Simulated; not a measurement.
## Barriers and T(E) in Si/CeO2/NiSi2

Wanted: barrier heights, local density of states and T(E) for Si/CeO2/NiSi2. The semiconductor is Si diamond(111), undoped, with its far face capped by hydrogen, and the metal is NiSi2 fluorite(111), with CeO2 fluorite(111) between them (whole trilayers). After relaxation the nearest pair at the metal is Si–O at 1.70 Å, along the normal. The common net has a side of 3.861 Å, which strains the semiconductor by -0.2 %, the layer between by +0.0 % and the metal by +0.6 %, against typed lattice constants near PBE's. The first steps treat the bulk crystals alone.

Calculated with an electronic-structure code; PBE DFT, plane waves, PAW files, in the first sound run; inputs show where later runs differ.

**1. The structure**

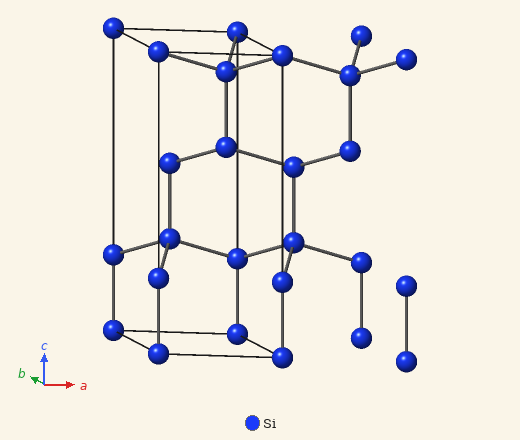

Start, viewed slightly off an axis; silicon blue. 2×1×1 cells are drawn. Bonds to atoms that aren't drawn are left out. Some periodic images of atoms are drawn too.

**2. The strained electrode, 6 atoms, electrode Si diamond(111)**

The electrode is held to the junction's net and relaxed along the normal; its spacing is used for the ideal lead layers.

The input, input.yaml:

```yaml
crystal:
  lattice:
    - [3.861, 0.0, 0.0]
    - [-1.9305, 3.343724084, 0.0]
    - [0.0, 0.0, 9.4861045318]
  atoms:
    - { symbol: Si, position: [0.0, 0.0, 0.0] }
    - { symbol: Si, position: [0.0, 0.0, 0.25] }
    - { symbol: Si, position: [0.3333333333, 0.6666666667, 0.3333333333] }
    - { symbol: Si, position: [0.3333333333, 0.6666666667, 0.5833333333] }
    - { symbol: Si, position: [0.6666666667, 0.3333333333, 0.6666666667] }
    - { symbol: Si, position: [0.6666666667, 0.3333333333, 0.9166666667] }
kpoints:
  mp_grid: { grid: [12, 12, 3] }
scf:
  occupations: { method: fermi_dirac, width: 0.1 }
  max_iter: 150
hamiltonian:
  xc: pbe
relax:
  f_tol: 0.01
  max_steps: 40
  cell: { fix: [a, b, angles] }
```

The run is started by

```bash
$ dft run input.yaml --threads 8 --pin off --max-ram 24576MiB --backend cpu --events-out ev --progress --plain --runs-dir out
```

Numbers of over 12 decimals in the logs are rounded to 6 here.

Output:

```text
Engine: dft, aarch64-unknown-linux-gnu
Pseudopotentials: kind: paw
Pseudopotential: Si, paw, valence charge 4, recommended cutoff 420 eV (normal), Si.paw
Functional definition: PBE
  parameter kappa = 0.804
  parameter beta = 0.066725
  exchange = pbe_x(kappa = kappa, mu = beta*pi^2/3)
  correlation = pbe_c(beta = beta)
Crystal: 6 atoms, lattice volume = 122.467 Å³
Basis set: ecut = 420 eV, 2431 PW (Γ), exchange–correlation on 54×54×128 points (8 copies of the dense FFT grid, shifted against one another)
Bands: 18, of which v1, the nominal top of the filled ones, is band 12 counted from 1 (11 counted from 0)
Symmetry: 36 space group operations
Space group: R-3m (ITA 166), of the structure as read, at distance tolerance 5.0e-5 Å
k-points: 50 of 432
Non-local potential: Si, projectors of the file, l = 0: 2, l = 1: 2, l = 2: 2
PAW form: soft (Blöchl's): semilocal exchange-correlation on the pseudo side does not see the compensation charge
PAW one-centre angular grid: Si, 110 points (default); XC on 64 Gauss nodes
Initial density: superposition of atomic densities (neutral atoms: chi_scale 0, normalization atom), corrected by the library's trained network
Initial wavefunctions: pseudopotential atomic-orbital guess
Functional: x = pbe(κ = 0.804, μ = 0.219515), c = pbe(β = 0.066725)
SCF iter   1: F=—  HF=-3814.859339 eV  |F-HF|=—  |Δ(HF+E_count)|=         —  Δρ=1.28e-3  dr2=1.29e-3  ethr=1.77e-3  ⟨swp⟩=6.6  Hψ=5598  notcnv=0
preconditioner: auto → Resta (q_TF=auto, 2.079 Å⁻¹)  ε∞=5.4  [insulator: Δε(μ)=0.731 eV  Ē_g=7.838 eV  σ=0.100 eV  W_gap=0.94  n_scr=24 (ndim 8)  ℏωp=16.4 eV  f_vac=0.000  D(μ)=0.04/eV (n_scr^D=0)  ε∞_Penn≈5.4]
SCF iter   2: F=—  HF=-3814.860326 eV  |F-HF|=—  |Δ(HF+E_count)|=   9.88e-4  Δρ=6.85e-4  dr2=3.90e-4  ethr=5.40e-6  ⟨swp⟩=2.2  Hψ=1814  notcnv=0
SCF iter   3: F=—  HF=-3814.860484 eV  |F-HF|=—  |Δ(HF+E_count)|=   1.57e-4  Δρ=8.43e-5  dr2=1.08e-5  ethr=1.63e-6  ⟨swp⟩=2.0  Hψ=1500  notcnv=0
SCF iter   4: F=—  HF=-3814.860492 eV  |F-HF|=—  |Δ(HF+E_count)|=   8.57e-6  Δρ=2.13e-5  dr2=9.46e-7  ethr=4.49e-8  ⟨swp⟩=2.0  Hψ=1500  notcnv=0
iter 5 did not close the SCF: its close was put off for the readings that it lacked (scf_convergence_deferred on its scf_iter line)
SCF iter   5: F=-3814.860493 eV  HF=-3814.860493 eV  |F-HF|=2.54e-8  |Δ(HF+E_count)|=   8.42e-7  Δρ=4.71e-6  dr2=1.51e-8  ethr=3.94e-9  ⟨swp⟩=2.0  Hψ=1494  notcnv=0
SCF iter   6: F=-3814.860493 eV  HF=-3814.860493 eV  |F-HF|=9.00e-11  |Δ(HF+E_count)|=   2.96e-8  Δρ=1.59e-6  dr2=2.04e-9  ethr=6.29e-11  ⟨swp⟩=2.1  Hψ=3030  notcnv=0
SCF 1 converged in 6 iterations: F = -3814.860493 eV  dr2 = 2.04e-9
  greatest PAW one-centre occupation: 0.633 electrons in one spin orbital (limit 2), on the Si atom at site 5 (counted from 0), in its partial waves of l = 0
relax step   1: F+E_penalty+E_count = -3814.86049320 eV  Δ(F+E_penalty+E_count) = +0.000e0 eV  max|allowed force component| = 3.174e-2 eV/Å  Δτ_max = 0.0000 Å  P = +0.214 GPa  Ω = 122.467 Å³  fix = [a, b, alpha, beta, gamma]  reactions: a +0.420, b +0.420 GPa  (6 SCF iters, dr2 threshold 1.00e-7 eV, accepted)
Crystal: 6 atoms, lattice volume = 122.433 Å³
Initial density: handed on by an earlier stage of this run
Initial wavefunctions: those handed on with the density
iter 1 solved again at ethr=1.56e-8 eV; its pass at ethr=3.10e-3 eV (dr2=3.74e-6 eV) is discarded
SCF iter   1: F=—  HF=-3814.860621 eV  |F-HF|=—  |Δ(HF+E_count)|=         —  Δρ=7.45e-5  dr2=5.48e-6  ethr=1.56e-8  ⟨swp⟩=2.8  Hψ=5777  notcnv=0
preconditioner: auto → Resta (q_TF=auto, 2.079 Å⁻¹)  ε∞=5.4  [insulator: Δε(μ)=0.727 eV  Ē_g=7.840 eV  σ=0.100 eV  W_gap=0.94  n_scr=24 (ndim 8)  ℏωp=16.4 eV  f_vac=0.000  D(μ)=0.04/eV (n_scr^D=0)  ε∞_Penn≈5.4]
SCF iter   2: F=—  HF=-3814.860622 eV  |F-HF|=—  |Δ(HF+E_count)|=   1.40e-6  Δρ=4.09e-5  dr2=1.61e-6  ethr=1.56e-8  ⟨swp⟩=1.8  Hψ=1297  notcnv=0
SCF iter   3: F=-3814.860622 eV  HF=-3814.860622 eV  |F-HF|=5.54e-9  |Δ(HF+E_count)|=   2.49e-7  Δρ=3.04e-6  dr2=1.42e-8  ethr=4.05e-10  ⟨swp⟩=3.0  Hψ=3713  notcnv=0
SCF 2 converged in 3 iterations: F = -3814.860622 eV  dr2 = 1.42e-8
relax step   2: F+E_penalty+E_count = -3814.86062222 eV  Δ(F+E_penalty+E_count) = -1.290e-4 eV  max|allowed force component| = 7.954e-3 eV/Å  Δτ_max = 0.0008 Å  P = +0.238 GPa  Ω = 122.433 Å³  energy of the carried Pulay correction = +4.531e-6 eV  fix = [a, b, alpha, beta, gamma]  reactions: a +0.392, b +0.392 GPa  (3 SCF iters, dr2 threshold 9.73e-8 eV, accepted)
Crystal: 6 atoms, lattice volume = 122.399 Å³
iter 1 solved again at ethr=5.38e-9 eV; its pass at ethr=3.10e-3 eV (dr2=1.29e-6 eV) is discarded
SCF iter   1: F=—  HF=-3814.860637 eV  |F-HF|=—  |Δ(HF+E_count)|=         —  Δρ=3.71e-5  dr2=1.90e-6  ethr=5.38e-9  ⟨swp⟩=2.5  Hψ=5816  notcnv=0
preconditioner: auto → Resta (q_TF=auto, 2.080 Å⁻¹)  ε∞=5.4  [insulator: Δε(μ)=0.726 eV  Ē_g=7.841 eV  σ=0.100 eV  W_gap=0.94  n_scr=24 (ndim 8)  ℏωp=16.4 eV  f_vac=0.000  D(μ)=0.04/eV (n_scr^D=0)  ε∞_Penn≈5.4]
SCF iter   2: F=—  HF=-3814.860639 eV  |F-HF|=—  |Δ(HF+E_count)|=   1.90e-6  Δρ=1.99e-5  dr2=5.62e-7  ethr=5.38e-9  ⟨swp⟩=2.0  Hψ=1455  notcnv=0
SCF iter   3: F=-3814.860638 eV  HF=-3814.860638 eV  |F-HF|=5.96e-9  |Δ(HF+E_count)|=   1.26e-7  Δρ=1.94e-6  dr2=6.67e-9  ethr=5.21e-11  ⟨swp⟩=3.6  Hψ=3871  notcnv=0
SCF 3 converged in 3 iterations: F = -3814.860638 eV  dr2 = 6.67e-9
relax step   3: F+E_penalty+E_count = -3814.86063840 eV  Δ(F+E_penalty+E_count) = -1.618e-5 eV  max|allowed force component| = 2.831e-4 eV/Å  Δτ_max = 0.0002 Å  P = +0.263 GPa  Ω = 122.399 Å³  energy of the carried Pulay correction = +9.273e-6 eV  fix = [a, b, alpha, beta, gamma]  reactions: a +0.391, b +0.391 GPa  (3 SCF iters, dr2 threshold 1.25e-8 eV, accepted)
Initial wavefunctions: pseudopotential atomic-orbital guess (no wavefunctions were taken with the density)
iter 1 solved again at ethr=5.29e-8 eV; its pass at ethr=3.10e-3 eV (dr2=1.27e-5 eV) is discarded
SCF iter   1: F=—  HF=-3814.860626 eV  |F-HF|=—  |Δ(HF+E_count)|=         —  Δρ=2.25e-6  dr2=5.71e-9  ethr=5.29e-8  ⟨swp⟩=3.2  Hψ=8271  notcnv=0
preconditioner: auto → Resta (q_TF=auto, 2.080 Å⁻¹)  ε∞=5.4  [insulator: Δε(μ)=0.727 eV  Ē_g=7.841 eV  σ=0.100 eV  W_gap=0.94  n_scr=24 (ndim 8)  ℏωp=16.4 eV  f_vac=0.000  D(μ)=0.04/eV (n_scr^D=0)  ε∞_Penn≈5.4]
SCF iter   2: F=—  HF=-3814.860629 eV  |F-HF|=—  |Δ(HF+E_count)|=   3.07e-6  Δρ=1.35e-6  dr2=3.54e-9  ethr=2.38e-11  ⟨swp⟩=3.0  Hψ=1775  notcnv=0
SCF iter   3: F=—  HF=-3814.860629 eV  |F-HF|=—  |Δ(HF+E_count)|=   3.01e-9  Δρ=5.18e-7  dr2=3.63e-10  ethr=1.48e-11  ⟨swp⟩=2.8  Hψ=1647  notcnv=0
SCF iter   4: F=-3814.860629 eV  HF=-3814.860629 eV  |F-HF|=8.64e-12  |Δ(HF+E_count)|=  6.52e-10  Δρ=2.24e-7  dr2=3.34e-11  ethr=1.00e-12  ⟨swp⟩=3.0  Hψ=3639  notcnv=0
SCF 4 converged in 4 iterations: F = -3814.860629 eV  dr2 = 3.34e-11
relax step   4: F+E_penalty+E_count = -3814.86062916 eV  Δ(F+E_penalty+E_count) = +9.240e-6 eV  max|allowed force component| = 2.833e-4 eV/Å  Δτ_max = 0.0000 Å  P = +0.263 GPa  Ω = 122.399 Å³  fix = [a, b, alpha, beta, gamma]  reactions: a +0.391, b +0.391 GPa  stress off target by 6.69e-3 GPa on what of the cell is left free  SCF on the basis re-selected at this cell (its energy is not comparable with the rows above)  (4 SCF iters)
basis re-selected at this cell: Δ(F+E_penalty+E_count) = +9.240e-6 eV, ΔP = -0.000 GPa vs the last step (what re-selecting the basis moved, of the pressure what is left beyond the Pulay correction that the steps carried, after the strain that the cell walked since its last selection, with what the two solves' SCF thresholds leave and, on support functions, any second-order correction that the steps lacked; it is no m [...]
SCF converged after 4 iterations
Free energy (F): -3814.860629 eV
Harris-Foulkes:  -3814.860629 eV  (|F-HF|=8.64e-12)
Internal energy: -3814.858383 eV  (E = F + TS)
E sigma→0 (E₀):  -3814.859506 eV
Entropy (-TS):   -0.002247 eV (-0.374 meV/atom)
Fermi energy:    6.349750 eV
--- Per-component energies (eV) ---
  E_band       = 24.567036
  E_kinetic    = 240.683532
  E_local      = -167.883000  (includes V_loc(G=0)·N_el)
  E_nonlocal   = 155.360791
  E_hartree    = 45.409490
  E_xc         = -330.490229
  E_vxc        = -279.621390  (∫ρ·V_xc dr)
  E_paw        = -3076.617387  (= ΣΔE_a)
  E_vpaw       = -14.791953  (= ΣTr[D̂ρ^β])
  E_aug_tail   = 0.000038  (compensation charges beyond the density's cutoff)
  E_ewald      = -681.321618
  E_smearing   = -0.002247  (= −TS)
  E_closure    = 0.000000  (closes the sum)
  Σ components = -3814.860629   (vs F -3814.860629, Δ=0.00e0)
--- Forces (eV/Å), atoms counted from 1 ---
  atom   1  Si    -0.00000000     0.00000000     0.00028330
  atom   2  Si     0.00000000    -0.00000000    -0.00028330
  atom   3  Si    -0.00000000     0.00000000     0.00028330
  atom   4  Si     0.00000000    -0.00000000    -0.00028330
  atom   5  Si     0.00000000     0.00000000     0.00028330
  atom   6  Si     0.00000000    -0.00000000    -0.00028330
  max |Σ_I F_I| component: 3.70e-17 eV/Å
--- Stress (GPa, compression-positive) ---
        0.391442      -0.000000      -0.000000
       -0.000000       0.391442       0.000000
       -0.000000       0.000000       0.006688
  P = ⅓ Tr σ = 0.2632 GPa (2.632 kbar)
--- Relaxed structure (3 steps of the walk, 3 accepted, 1 SCFs on fresh bases) ---
  F+E_penalty+E_count = -3814.86062916 eV   max|allowed force component| = 2.833e-4 eV/Å   (the final SCF, on the basis selected at the relaxed cell)
  cell:  # Å, volume = 122.3985 Å³
    - [3.861000, 0, 0]
    - [-1.930500, 3.343724, 0]
    - [0, 0, 9.480822]
  atoms:
    - { symbol: Si, position: [0, 0, 0.000104501] }
    - { symbol: Si, position: [0, 0, 0.249895] }
    - { symbol: Si, position: [0.333333, 0.666667, 0.333438] }
    - { symbol: Si, position: [0.333333, 0.666667, 0.583229] }
    - { symbol: Si, position: [0.666667, 0.333333, 0.666771] }
    - { symbol: Si, position: [0.666667, 0.333333, 0.916562] }
```

Wall time 3.2 s (8 threads of Arm Neoverse V1, shared host); peak memory 0.53 GiB.

Little changed from the start: no atom moved by 0.005 Å and no cell edge by 0.1 %.

Numbers from this step:

```
free energy  : -3814.8606 eV
Fermi energy : 6.350 eV
pressure     : 0.2632 GPa
```

**3. The strained electrode, 9 atoms, electrode NiSi2 fluorite(111)**

System of this step: Si2Ni (NiSi2). It takes space group R-3m (No. 166, trigonal). Conventional cell: a = 3.861 Å, b = 3.861 Å, c = 9.368 Å, α = 90.00°, β = 90.00°, γ = 120.00°. Si has 4 Ni at 2.34 to 2.36 Å nearest. Nearest to Ni lie 8 Si at 2.34 to 2.36 Å. Farther neighbours are not listed.

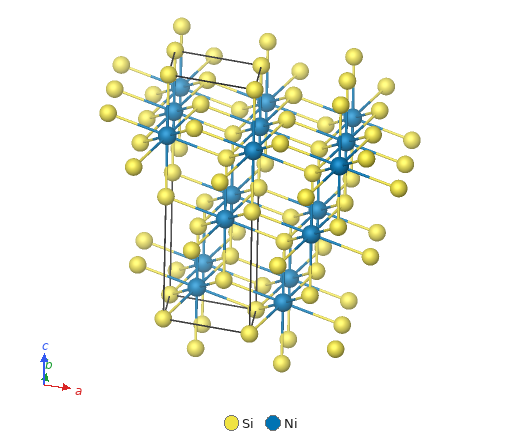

The cell of this step (silicon yellow, nickel blue). Bonds to atoms that aren't drawn are left out. 2×2×1 cells are drawn. Some periodic images of atoms are drawn too.

The electrode is held to the junction's net and relaxed along the normal; its spacing is used for the ideal lead layers.

input.yaml, the sections that differ from step 2:

```yaml
crystal:
  lattice:
    - [3.861, 0.0, 0.0]
    - [-1.9305, 3.343724084, 0.0]
    - [0.0, 0.0, 9.3683250768]
  atoms:
    - { symbol: Si, position: [0.0, 0.0, 0.0] }
    - { symbol: Ni, position: [0.3333333333, 0.6666666667, 0.0833333333] }
    - { symbol: Si, position: [0.6666666667, 0.3333333333, 0.1666666667] }
    - { symbol: Si, position: [0.3333333333, 0.6666666667, 0.3333333333] }
    - { symbol: Ni, position: [0.6666666667, 0.3333333333, 0.4166666667] }
    - { symbol: Si, position: [0.0, 0.0, 0.5] }
    - { symbol: Si, position: [0.6666666667, 0.3333333333, 0.6666666667] }
    - { symbol: Ni, position: [0.0, 0.0, 0.75] }
    - { symbol: Si, position: [0.3333333333, 0.6666666667, 0.8333333333] }
# kpoints, scf, hamiltonian, relax: as in step 2
```

Output:

```text
[...]
Crystal: 9 atoms, lattice volume = 120.946 Å³
Basis set: ecut = 420 eV, 2347 PW (Γ), exchange–correlation on 54×54×128 points (8 copies of the dense FFT grid, shifted against one another)
Bands: 48, of which v1, the nominal top of the filled ones, is band 39 counted from 1 (38 counted from 0)
Symmetry: 36 space group operations
[...]
k-points: 50 of 432
[...]
SCF iter   1: F=—  HF=-21337.244444 eV  |F-HF|=—  |Δ(HF+E_count)|=         —  Δρ=1.02e-2  dr2=9.01e-2  ethr=1.77e-3  ⟨swp⟩=7.7  Hψ=10263  notcnv=0  defer=2
[...]
SCF iter   8: F=-21337.234363 eV  HF=-21337.234363 eV  |F-HF|=2.84e-9  |Δ(HF+E_count)|=   1.47e-7  Δρ=2.60e-6  dr2=1.19e-8  ethr=1.28e-10  ⟨swp⟩=4.0  Hψ=8418  notcnv=0
SCF 1 converged in 8 iterations: F = -21337.234363 eV  dr2 = 1.19e-8
[...]
relax step   1: F+E_penalty+E_count = -21337.23436286 eV  Δ(F+E_penalty+E_count) = +0.000e0 eV  max|allowed force component| = 4.164e-2 eV/Å  Δτ_max = 0.0000 Å  P = +0.133 GPa  Ω = 120.946 Å³  fix = [a, b, alpha, beta, gamma]  reactions: a -1.021, b -1.021 GPa  (8 SCF iters, dr2 threshold 1.00e-7 eV, accepted)
Crystal: 9 atoms, lattice volume = 121.514 Å³
Basis set: ecut = 420 eV, 2383 PW (Γ), exchange–correlation on 54×54×128 points (8 copies of the dense FFT grid, shifted against one another)
[...]
SCF iter   6: F=-21337.240163 eV  HF=-21337.240163 eV  |F-HF|=1.68e-8  |Δ(HF+E_count)|=   2.05e-7  Δρ=6.23e-6  dr2=4.27e-8  ethr=4.49e-10  ⟨swp⟩=2.9  Hψ=8430  notcnv=0
SCF 2 converged in 6 iterations: F = -21337.240163 eV  dr2 = 4.27e-8
relax step   2: F+E_penalty+E_count = -21337.24016253 eV  Δ(F+E_penalty+E_count) = -5.800e-3 eV  max|allowed force component| = 2.516e-2 eV/Å  Δτ_max = 0.0023 Å  P = -0.544 GPa  Ω = 121.514 Å³  energy of the carried Pulay correction = -1.514e-4 eV  fix = [a, b, alpha, beta, gamma]  reactions: a -1.407, b -1.407 GPa  (6 SCF iters, dr2 threshold 9.00e-7 eV, accepted)
Crystal: 9 atoms, lattice volume = 122.020 Å³
Basis set: ecut = 420 eV, 2431 PW (Γ), exchange–correlation on 54×54×128 points (8 copies of the dense FFT grid, shifted against one another)
[...]
SCF iter   6: F=-21337.241833 eV  HF=-21337.241833 eV  |F-HF|=1.28e-8  |Δ(HF+E_count)|=   1.80e-7  Δρ=5.10e-6  dr2=2.98e-8  ethr=3.58e-10  ⟨swp⟩=2.8  Hψ=8388  notcnv=0
SCF 3 converged in 6 iterations: F = -21337.241833 eV  dr2 = 2.98e-8
relax step   3: F+E_penalty+E_count = -21337.24183281 eV  Δ(F+E_penalty+E_count) = -1.670e-3 eV  max|allowed force component| = 5.336e-3 eV/Å  Δτ_max = 0.0013 Å  P = -1.130 GPa  Ω = 122.020 Å³  energy of the carried Pulay correction = -2.858e-4 eV  fix = [a, b, alpha, beta, gamma]  reactions: a -1.717, b -1.717 GPa  (6 SCF iters, dr2 threshold 9.00e-7 eV, accepted)
[...]
SCF iter   1: F=—  HF=-21337.241639 eV  |F-HF|=—  |Δ(HF+E_count)|=         —  Δρ=2.81e-4  dr2=2.03e-6  ethr=3.94e-6  ⟨swp⟩=2.8  Hψ=15206  notcnv=0
eigensolver tolerance schedule: the retry pair's looser diagonalisation over-reported the residual by 1516.98 of it (diagonalisation noise at an unbounded share of the residual, at the tolerance the schedule requests for it); recorded, not acted on — ethr = c·dr2/N_el stays at c = 1.0e-1
[...]
SCF iter   2: F=—  HF=-21337.241992 eV  |F-HF|=—  |Δ(HF+E_count)|=   3.54e-4  Δρ=1.43e-4  dr2=5.23e-7  ethr=2.60e-9  ⟨swp⟩=2.6  Hψ=4513  notcnv=0
[...]
SCF iter   6: F=-21337.242131 eV  HF=-21337.242131 eV  |F-HF|=0.00e0  |Δ(HF+E_count)|=  3.20e-10  Δρ=1.09e-7  dr2=9.58e-12  ethr=1.00e-12  ⟨swp⟩=3.1  Hψ=10064  notcnv=0
SCF 4 converged in 6 iterations: F = -21337.242131 eV  dr2 = 9.58e-12
relax step   4: F+E_penalty+E_count = -21337.24213058 eV  Δ(F+E_penalty+E_count) = -2.978e-4 eV  max|allowed force component| = 5.290e-3 eV/Å  Δτ_max = 0.0000 Å  P = -1.129 GPa  Ω = 122.020 Å³  fix = [a, b, alpha, beta, gamma]  reactions: a -1.717, b -1.717 GPa  stress off target by 4.80e-2 GPa on what of the cell is left free  SCF on the basis re-selected at this cell (its energy is not comparable with the rows above)  (6 SCF iters)
basis re-selected at this cell: Δ(F+E_penalty+E_count) = -2.978e-4 eV, ΔP = +0.001 GPa vs the last step (what re-selecting the basis moved, of the pressure what is left beyond the Pulay correction that the steps carried, after the strain that the cell walked since its last selection, with what the two solves' SCF thresholds leave and, on support functions, any second-order correction that the steps lacked; it is no m [...]
SCF converged after 6 iterations
Free energy (F): -21337.242131 eV
[...]
Internal energy: -21337.150784 eV  (E = F + TS)
E sigma→0 (E₀):  -21337.196458 eV
Entropy (-TS):   -0.091346 eV (-10.150 meV/atom)
Fermi energy:    12.723930 eV
[...]
--- Forces (eV/Å), atoms counted from 1 ---
  atom   1  Si     0.00000000     0.00000000     0.00529047
  atom   2  Ni     0.00000000     0.00000000     0.00000000
  atom   3  Si     0.00000000    -0.00000000    -0.00529047
  atom   4  Si     0.00000000     0.00000000     0.00529047
  atom   5  Ni     0.00000000     0.00000000     0.00000000
  atom   6  Si     0.00000000    -0.00000000    -0.00529047
  atom   7  Si     0.00000000     0.00000000     0.00529047
  atom   8  Ni    -0.00000000    -0.00000000     0.00000000
  atom   9  Si    -0.00000000    -0.00000000    -0.00529047
  max |Σ_I F_I| component: 1.36e-16 eV/Å
--- Stress (GPa, compression-positive) ---
       -1.717401      -0.000000      -0.000000
       -0.000000      -1.717401      -0.000000
        0.000000       0.000000       0.048012
  P = ⅓ Tr σ = -1.1289 GPa (-11.289 kbar)
--- Relaxed structure (3 steps of the walk, 3 accepted, 1 SCFs on fresh bases) ---
[...]
cell:  # Å, volume = 122.0199 Å³
    - [3.861000, 0, 0]
    - [-1.930500, 3.343724, 0]
    - [0, 0, 9.451491]
  atoms:
    - { symbol: Si, position: [-1.200994287002907e-19, 0, -0.000386099] }
    - { symbol: Ni, position: [0.333333, 0.666667, 0.083333] }
    - { symbol: Si, position: [0.666667, 0.333333, 0.167053] }
    - { symbol: Si, position: [0.333333, 0.666667, 0.332947] }
    - { symbol: Ni, position: [0.666667, 0.333333, 0.416667] }
    - { symbol: Si, position: [1.2009942870029057e-19, 0, 0.500386] }
    - { symbol: Si, position: [0.666667, 0.333333, 0.666281] }
    - { symbol: Ni, position: [0, 0, 0.750000] }
    - { symbol: Si, position: [0.333333, 0.666667, 0.833719] }
```

Wall time 9.6 s (8 threads); peak memory 0.75 GiB; 71 s of CPU time.

This run has no spin polarisation, although Ni can carry a moment.

Relaxation path:

| step | energy less that of the first step (eV) | largest force component (eV/Å) | pressure (GPa) | volume (Å³) |
| --- | --- | --- | --- | --- |
| 1 | 0.0000 | 0.0416 | 0.13 | 120.95 |
| 2 | -0.0058 | 0.0252 | -0.54 | 121.51 |
| 3 | -0.0075 | 0.0053 | -1.13 | 122.02 |
| 4* | -0.0078 | 0.0053 | -1.13 | 122.02 |

Relaxation steps marked * repeat the geometry before them on a plane-wave basis chosen anew for their cell, so energy and pressure can jump there.

Forces are held to the 36 operations that the run works with; a distortion that breaks them can't arise in this run.

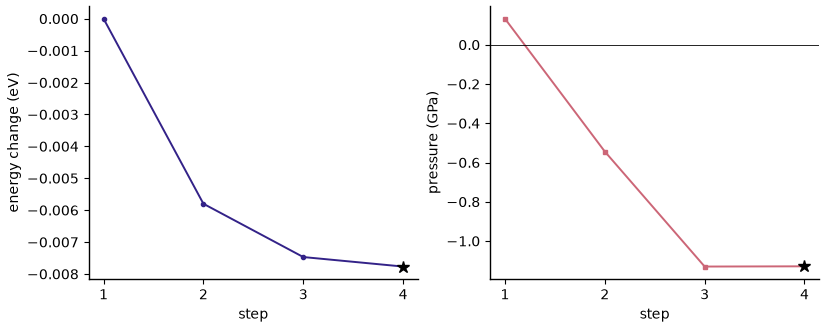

Energy and pressure along the relaxation. Stars mark steps on a basis chosen anew.

| cell as run | before | after | change |
| --- | --- | --- | --- |
| a (Å) | 3.861 | 3.861 | -0.0 % |
| b (Å) | 3.861 | 3.861 | -0.0 % |
| c (Å) | 9.368 | 9.451 | +0.9 % |
| volume (Å³/atom) | 13.44 | 13.56 | +0.9 % |

Numbers from this step:

* free energy: -21337.2421 eV
* Fermi energy: 12.72 eV
* pressure: -1.129 GPa

The relaxation ends with a largest force component of 0.0053 eV/Å.

(Part 1 of 5 ends here.)

[Logs are printed without paths, hosts, clocks, repeated set-up lines and the standing remarks that a program may print on its own settings, such as how far it seeks lower states.]

[Hosts, paths, dates, database ids (printed as entryN), source tags and the programs' standing remarks are cut or masked in the printed files.]
